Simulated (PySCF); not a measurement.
# NMR shielding calculation, with input and output: C₄H₁₁N

C₄H₁₁N, computed with GIAO PBE0/pcSseg-1 NMR shielding, non-relativistic, IEF-PCM chloroform (PySCF 2.14.0).

The geometry comes from this level: GFN2-xTB. Figures and captions count atoms from 1; the log counts them from 0 in places.

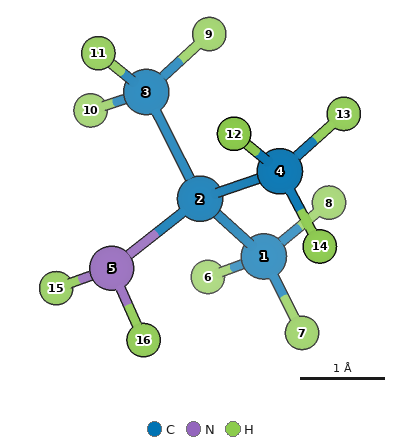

*The structure (ball-and-stick view, seen at a tilt; atoms are numbered from 1 in the order of the input).*

Bond lengths as drawn: C–C 1.53 to 1.54 Å, C–H 1.09 Å, C–N 1.46 Å and H–N 1.01 Å.

**Input**
```
{"job": {"xc": "PBE0", "basis": "pcSseg-1", "solvent": "chloroform", "kind": "nmr", "pop": true}, "charge": 0, "multiplicity": 1}
C     -0.238238    -1.190354    -0.807294
C     -0.081860     0.105011     0.007307
C      1.185796     0.841146    -0.431769
C     -0.000240    -0.229156     1.498335
N     -1.206208     1.017353    -0.177666
H     -0.304835    -0.966046    -1.871075
H     -1.141865    -1.720690    -0.509813
H      0.612722    -1.847855    -0.648524
H      2.066467     0.234669    -0.238413
H      1.146291     1.066123    -1.495550
H      1.272212     1.776435     0.114000
H      0.066709     0.688952     2.075056
H      0.872274    -0.842767     1.705206
H     -0.888563    -0.770902     1.816142
H     -1.295848     1.273894    -1.155006
H     -2.072414     0.573131     0.107652
```

The first line tells a small driver script what to run in PySCF; the rest is the geometry in Å.

Run on 1 CPU thread, shared host.

Launched with:
```bash
OMP_NUM_THREADS=1 python <driver script> task.json out
```

**Log**
```
coarse grid: 12232 points
cycle   1  E = -213.4315635174  dE =  2.986e-01  |g| = 4.818e-01  |ddm| = 3.203e+00
cycle   2  E = -213.4203162310  dE =  1.125e-02  |g| = 5.408e-01  |ddm| = 8.538e-01
cycle   3  E = -213.4901031759  dE = -6.979e-02  |g| = 3.736e-02  |ddm| = 4.543e-01
cycle   4  E = -213.4903016717  dE = -1.985e-04  |g| = 2.067e-02  |ddm| = 4.171e-02
cycle   5  E = -213.4903937146  dE = -9.204e-05  |g| = 2.455e-03  |ddm| = 1.678e-02
cycle   6  E = -213.4903949028  dE = -1.188e-06  |g| = 6.811e-04  |ddm| = 2.560e-03
final grid: 114920 points
cycle   7  E = -213.5197684336  dE = -4.620e-05  |g| = 9.632e-03  |ddm| = 3.675e-02
cycle   8  E = -213.5197601168  dE =  8.317e-06  |g| = 1.131e-02  |ddm| = 1.867e-02
cycle   9  E = -213.5197919773  dE = -3.186e-05  |g| = 5.654e-04  |ddm| = 9.954e-03
cycle  10  E = -213.5197920358  dE = -5.848e-08  |g| = 2.312e-04  |ddm| = 6.436e-04
cycle  11  E = -213.5197920478  dE = -1.204e-08  |g| = 2.836e-05  |ddm| = 1.812e-04
cycle  12  E = -213.5197920479  dE = -1.316e-10  |g| = 1.473e-05  |ddm| = 3.362e-05
```

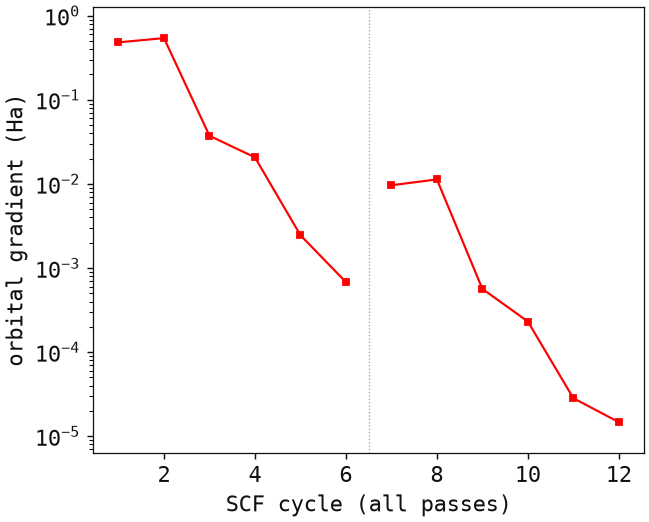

*Convergence of the self-consistent field: orbital gradient against the SCF cycle. The dotted line marks the change from a coarse to the final integration grid.*

The first 6 cycles use a coarse grid, the final grid takes over at cycle 7, and the field converges after 12 cycles in all.

```
converged SCF energy = -213.5197920479

GIAO shielding tensors (ppm)
atom      isotropic    diamagn.    paramagn.     s11        s22        s33       span
  0 C      150.544     248.617     -98.073    132.757    132.908    185.968     53.212
  1 C      137.907     241.001    -103.094    125.067    134.185    154.470     29.403
  2 C      154.556     247.754     -93.198    136.450    139.869    187.348     50.898
  3 C      154.573     247.754     -93.182    136.444    139.916    187.358     50.914
  4 N      197.526     317.362    -119.836    160.960    189.712    241.906     80.946
  5 H       30.585      31.491      -0.905     27.430     28.426     35.899      8.469
  6 H       30.586      31.492      -0.906     27.431     28.427     35.901      8.469
  7 H       30.371      31.333      -0.963     26.669     27.859     36.584      9.915
  8 H       30.635      30.982      -0.347     27.062     28.303     36.538      9.476
  9 H       30.618      31.198      -0.580     27.178     28.461     36.214      9.036
 10 H       30.509      30.627      -0.118     27.106     28.209     36.213      9.107
 11 H       30.511      30.629      -0.118     27.108     28.210     36.215      9.107
 12 H       30.637      30.985      -0.348     27.063     28.306     36.542      9.479
 13 H       30.620      31.201      -0.581     27.180     28.464     36.217      9.037
 14 H       30.823      32.998      -2.174     24.707     28.166     39.597     14.890
 15 H       30.823      32.997      -2.173     24.708     28.164     39.598     14.890
```

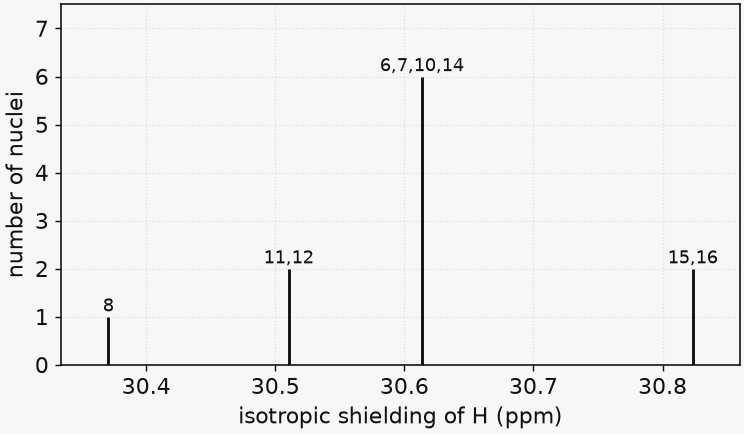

*Isotropic shieldings of the hydrogen nuclei in this fixed geometry, labelled by atom number; shielding grows to the right, so chemical shift grows to the left.*

The least shielded is H8 (30.4 ppm), the most shielded H16 (30.8 ppm).

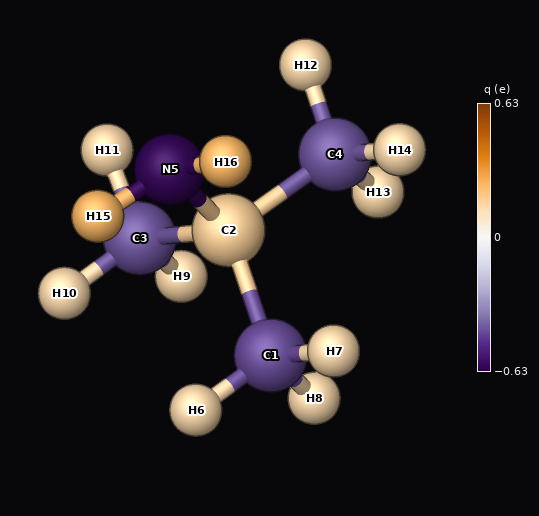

*IAO charges, as the colour of each atom (ball-and-stick view, seen at a tilt; atoms are numbered from 1 in the order of the input).*

By element: C −0.44 to +0.16, N −0.60 and H +0.13 to +0.24 e.

**Key numbers**

| quantity | value |
| --- | --- |
| outcome | converged |
| total energy | −213.519792 hartree |
| HOMO | −6.73 eV |
| LUMO | 1.38 eV |
| dipole moment | 1.50 D |
| isotropic shielding, C | 137.9 to 154.6 ppm |
| isotropic shielding, N | 197.5 ppm |
| isotropic shielding, H | 30.4 to 30.8 ppm |
| wall time | 13 s |
| peak memory | 0.82 GiB |

Hardware used: one thread of Arm Neoverse V1. The machine was shared with other jobs.
